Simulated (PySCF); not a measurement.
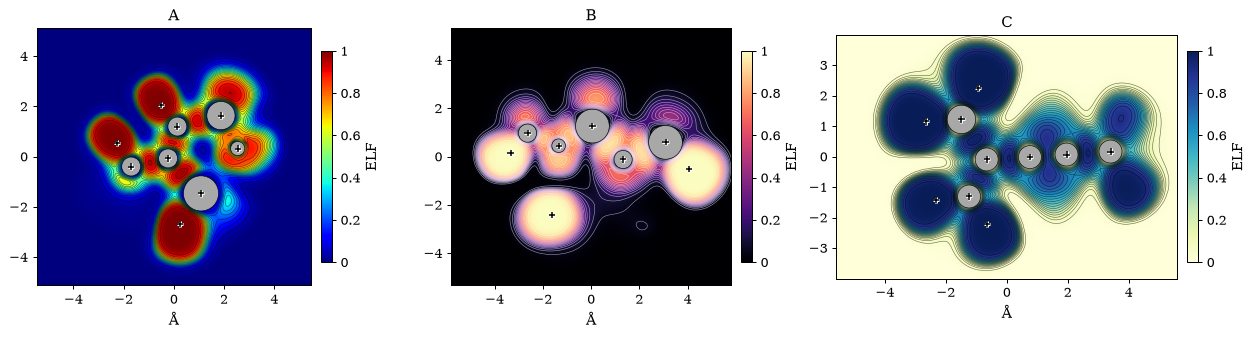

The electron localisation function of 3 systems, each on a plane through atoms (crosses mark nuclei in the plane; grey discs cover the cores).

Computed with PySCF 2.14.0, PBE0/pcSseg-1, SCF density, gas phase, non-relativistic.

System 1: C5H7B (SMILES BC(=C)C#CC), the plane of atoms H7, B1 and H8. Geometry: GFN2-xTB.

```xyz
13

B     2.0383   -0.9685    0.7591
C     1.2359    0.1073   -0.0183
C     1.8381    1.1110   -0.6843
C    -0.1833    0.0369   -0.0348
C    -1.3840   -0.0390   -0.0397
C    -2.8272   -0.1267   -0.0435
H     1.4843   -1.8296    1.3238
H     3.2062   -0.9084    0.7722
H     2.9110    1.2042   -0.7001
H     1.2798    1.8594   -1.2271
H    -3.2360    0.3958   -0.9088
H    -3.2275    0.3285    0.8628
H    -3.1400   -1.1703   -0.0790
```

System 2: C2H14OSi4, the plane of atoms C4, Si5 and H15. Geometry: GFN2-xTB.

```
atom    x (Å)    y (Å)    z (Å)
   C   2.0346  -1.4505   1.5553
   O   1.1613  -0.7727   0.7079
  Si   1.1156   0.8324   0.4318
   C  -0.2353   0.9574  -0.8785
  Si  -0.6276   2.7714  -1.2563
  Si  -1.7576  -0.1056  -0.4202
  Si  -1.2231  -2.3361  -0.1747
   H   1.8143  -1.2178   2.6000
   H   3.0716  -1.1754   1.3505
   H   1.9053  -2.5204   1.3907
   H   2.4294   1.3037  -0.0297
   H   0.8006   1.5510   1.6735
   H   0.1722   0.5293  -1.7998
   H  -1.1862   3.4331  -0.0775
   H  -1.5857   2.8546  -2.3621
   H   0.5968   3.4765  -1.6479
   H  -2.7610   0.1184  -1.4807
   H  -2.3561   0.4901   0.7892
   H  -0.0647  -2.7775  -0.9577
   H  -2.3269  -3.1997  -0.6282
   H  -0.9864  -2.7453   1.2139
```

System 3: C6H14OSSi, the plane of atoms C4, C6 and S7. Geometry: GFN2-xTB.

```tsv
atom	x (Å)	y (Å)	z (Å)
C	-1.8028	-1.0211	1.0676
C	-1.3312	-0.7177	-0.3539
C	-2.3903	0.0582	-1.1347
C	-0.0347	0.0454	-0.3356
Si	0.0682	1.7880	0.4460
C	1.0401	-0.5191	-0.8596
S	2.5981	0.3588	-0.8909
C	3.3213	-0.5144	0.5721
O	2.2229	1.7073	-0.4070
H	-2.7239	-1.5996	1.0383
H	-1.0496	-1.5975	1.6013
H	-1.9859	-0.1014	1.6141
H	-1.1671	-1.6764	-0.8664
H	-3.3068	-0.5247	-1.2011
H	-2.0372	0.2653	-2.1426
H	-2.6095	1.0012	-0.6443
H	0.8936	1.7729	1.6547
H	0.1146	2.8387	-0.5605
H	-1.2835	1.9738	1.0383
H	1.0794	-1.4915	-1.3295
H	3.4421	-1.5618	0.3205
H	2.6519	-0.3918	1.4155
H	4.2855	-0.0657	0.7866
```

### Which map belongs to which system?

Panel A is system 3, C6H14OSSi: the plane holds C, Si, S, O and H. C–C (1.32 Å): the ELF peaks at about 0.90 between the atoms: a multiple bond. Panel B is system 2, C2H14OSi4: the plane holds C, O, Si and H. C–O (1.39 Å): the ELF peaks at about 0.85 between the atoms (a shared but strongly polarised pair). Panel C is system 1, C5H7B: the plane holds B, C and H. C–C (1.20 Å): the ELF peaks at about 0.85 between the atoms; a short, multiple covalent bond.

Cost: 3 timed runs behind this (PBE0/pcSseg-1 NMR shielding; inputs of 13 to 23 atoms) took 32 s to 2.2 min of wall time each, on one thread of Arm Neoverse N1. The hosts were shared, so the times are rough.
